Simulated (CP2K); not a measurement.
# Si2H4OF (SMILES O[SiH](F)[SiH2]) at PM6

Aim: the vertical electron affinity of Si2H4OF at PM6, from 2 runs. 

The results are computed with CP2K 2026.2.

## Step 1: The structure to begin with

Si2H4OF has 8 atoms, charge 0, and is taken as a doublet. As SMILES, `O[SiH](F)[SiH2]`. The coordinates come from a GFN2-xTB relaxation. This is one conformer, not always the lowest.

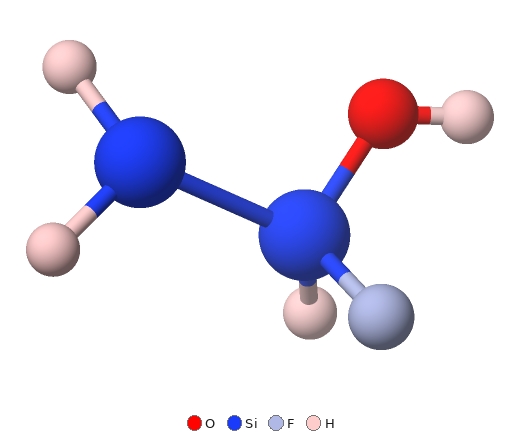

The structure, seen from a chosen angle (oxygen red, silicon blue, fluorine light blue, hydrogen pink).

## Step 2: The energy at PM6

calc.inp reads:

```
&GLOBAL
   PROJECT_NAME calc
   RUN_TYPE ENERGY
   PRINT_LEVEL MEDIUM
&END GLOBAL

&FORCE_EVAL
   METHOD QUICKSTEP
   &DFT
      CHARGE 0
      MULTIPLICITY 2
      LSD T
      &QS
         METHOD PM6
         EPS_DEFAULT 1.0E-10
         &SE
            &COULOMB
               CUTOFF [angstrom] 50
               RC_RANGE [angstrom] 0
            &END COULOMB
            &EXCHANGE
               CUTOFF [angstrom] 50
               RC_RANGE [angstrom] 0
            &END EXCHANGE
         &END SE
      &END QS
      &POISSON
         PERIODIC NONE
         POISSON_SOLVER ANALYTIC
      &END POISSON
      &SCF
         SCF_GUESS ATOMIC
         EPS_SCF 1.0E-06
         MAX_SCF 100
         ADDED_MOS 8
         &DIAGONALIZATION
            ALGORITHM STANDARD
         &END DIAGONALIZATION
         &MIXING
            METHOD DIRECT_P_MIXING
            ALPHA 0.4
         &END MIXING
      &END SCF
      &PRINT
         &MOMENTS
            PERIODIC F
            REFERENCE COM
            MAX_MOMENT 1
         &END MOMENTS
         &MO ON
            ENERGIES T
            OCCUPATION_NUMBERS T
            NDIGITS 6
            &EACH
               QS_SCF 0
            &END EACH
            ADD_LAST NUMERIC
         &END MO
         &HIRSHFELD OFF
         &END HIRSHFELD
      &END PRINT
   &END DFT
   &SUBSYS
      &CELL
         ABC [angstrom] 12 11.3 11.8
         PERIODIC NONE
      &END CELL
      &COORD
         O      6.208820     6.597565     4.421050
         Si     6.712130     5.780115     5.732200
         F      7.211260     6.893215     6.804420
         Si     4.793580     4.853105     6.489740
         H      6.735580     7.284455     4.022810
         H      7.991330     5.127715     5.440950
         H      4.836310     4.147925     7.777190
         H      4.008670     4.015545     5.576840
      &END COORD
   &END SUBSYS
&END FORCE_EVAL
```

Launch:

```bash
OMP_NUM_THREADS=1 cp2k.psmp -i calc.inp -o calc.out
```

Log:

```text
CP2K| version string:                                       CP2K version 2026.2
[...]
 GLOBAL| Method name                                                        CP2K
[...]
 GLOBAL| Run type                                                         ENERGY
[...]
                             - Atoms:                                          8
[...]
                             - Spherical basis functions:                     30
[...]
 Number of electrons:                                                         13
[...]
     1 P_Mix/Diag. 0.40E+00    0.0     0.39799454       -30.7771031835 -3.08E+01
[...]
    20 DIIS/Diag.  0.74E-07    0.0     0.00000065       -35.4331746551 -1.71E-12
  *** SCF run converged in    20 steps ***
  Core-core repulsion energy [eV]:                           1228.34933758273792
  Core Hamiltonian energy [eV]:                             -1599.18328600366658
  Two-electron integral energy [eV]:                        -1186.70353674861553
  Electronic energy [eV]:                                   -2192.53505437797457
  Total energy [eV]:                                         -964.18571679523666
  Atomic reference energy [eV]:                               958.96893463645506
  Heat of formation [kcal/mol]:                              -120.30186403267541
[...]
 SE_DIPOLE| Moment [Debye]         -0.47629123       0.29540799       1.42037344
 SE_DIPOLE| Derivative [a.u.]       0.00000000       0.00000000       0.00000000
 ENERGY| Total FORCE_EVAL ( QS ) energy [hartree]            -35.433174655059901
[...]
```

Run time: 0.22 s. Hardware: 1 thread of Arm Neoverse V2, shared host.

## Step 3: The singlet anion, same level

gas.inp reads:

```
&GLOBAL
    PROJECT_NAME gas
    RUN_TYPE ENERGY
    PRINT_LEVEL MEDIUM
&END GLOBAL

&FORCE_EVAL
    METHOD QUICKSTEP
    &DFT
        CHARGE -1
        MULTIPLICITY 1
        &QS
            METHOD PM6
            EPS_DEFAULT 1.0E-10
            &SE
                &COULOMB
                    CUTOFF [angstrom] 50
                    RC_RANGE [angstrom] 0
                &END COULOMB
                &EXCHANGE
                    CUTOFF [angstrom] 50
                    RC_RANGE [angstrom] 0
                &END EXCHANGE
            &END SE
        &END QS
        &POISSON
            PERIODIC NONE
            POISSON_SOLVER ANALYTIC
        &END POISSON
        &SCF
            SCF_GUESS ATOMIC
            EPS_SCF 1.0E-06
            MAX_SCF 80
            &DIAGONALIZATION
                ALGORITHM STANDARD
            &END DIAGONALIZATION
            &MIXING
                METHOD DIRECT_P_MIXING
                ALPHA 0.4
            &END MIXING
        &END SCF
        &PRINT
            &MOMENTS
                PERIODIC F
                REFERENCE COM
                MAX_MOMENT 1
            &END MOMENTS
            &MO ON
                ENERGIES T
                OCCUPATION_NUMBERS T
                NDIGITS 6
                &EACH
                    QS_SCF 0
                &END EACH
                ADD_LAST NUMERIC
            &END MO
            &HIRSHFELD OFF
            &END HIRSHFELD
        &END PRINT
    &END DFT
    &SUBSYS
        &CELL
            ABC [angstrom] 12 11.3 11.8
            PERIODIC NONE
        &END CELL
        &COORD
            O      6.208820     6.597565     4.421050
            Si     6.712130     5.780115     5.732200
            F      7.211260     6.893215     6.804420
            Si     4.793580     4.853105     6.489740
            H      6.735580     7.284455     4.022810
            H      7.991330     5.127715     5.440950
            H      4.836310     4.147925     7.777190
            H      4.008670     4.015545     5.576840
        &END COORD
    &END SUBSYS
&END FORCE_EVAL
```

Launch:

```bash
OMP_NUM_THREADS=1 cp2k.psmp -i gas.inp > gas.out 2>&1
```

Log:

```text
CP2K| version string:                                       CP2K version 2026.2
[...]
 GLOBAL| Method name                                                        CP2K
[...]
 GLOBAL| Run type                                                         ENERGY
[...]
                             - Atoms:                                          8
[...]
                             - Spherical basis functions:                     30
[...]
 Number of electrons:                                                         26
[...]
     1 P_Mix/Diag. 0.40E+00    0.0     0.75177134       -30.9387324838 -3.09E+01
[...]
    18 DIIS/Diag.  0.28E-06    0.0     0.00000078       -35.5004775753 -2.03E-11
  *** SCF run converged in    18 steps ***
  Core-core repulsion energy [eV]:                           1228.34933758273792
  Core Hamiltonian energy [eV]:                             -1620.91311747127588
  Two-electron integral energy [eV]:                        -1146.90668500880997
  Electronic energy [eV]:                                   -2194.36645997568075
  Total energy [eV]:                                         -966.01712239294307
  Atomic reference energy [eV]:                               958.96893463645506
  Heat of formation [kcal/mol]:                              -162.53508376432046
[...]
 SE_DIPOLE| Moment [Debye]         -5.55171045      -2.67024095       3.38657992
 SE_DIPOLE| Derivative [a.u.]       0.00000000       0.00000000       0.00000000
 ENERGY| Total FORCE_EVAL ( QS ) energy [hartree]            -35.500477575314179
[...]
```

Wall time 0.2 s (1 thread of Arm Neoverse V2, shared host).

## Step 4: Outcome

Level: PM6.

| quantity | value |
| --- | --- |
| doublet Si2H4OF: total energy | -35.43317 Eh |
| doublet Si2H4OF: dipole moment | 1.53 D |
| doublet Si2H4OF: HOMO energy (highest over α and β) | -7.00 eV |
| doublet Si2H4OF: LUMO energy (lowest over α and β) | -1.67 eV |
| doublet Si2H4OF: heat of formation | -120.3 kcal/mol |
| singlet anion: total energy | -35.50048 Eh |
| singlet anion: HOMO energy | -1.99 eV |
| singlet anion: heat of formation | -162.5 kcal/mol |
| vertical electron affinity (to the singlet anion) | 1.831 eV |

In words: At fixed nuclei the extra electron is bound by 1.83 eV (42 kcal/mol). A minimal valence basis can't be trusted even for the sign of an electron affinity. Mulliken charges (doublet Si2H4OF) run from -0.52 on O1 to +0.53 on Si2. Mulliken charges (singlet anion) run from -0.95 on Si4 to +0.34 on Si2.
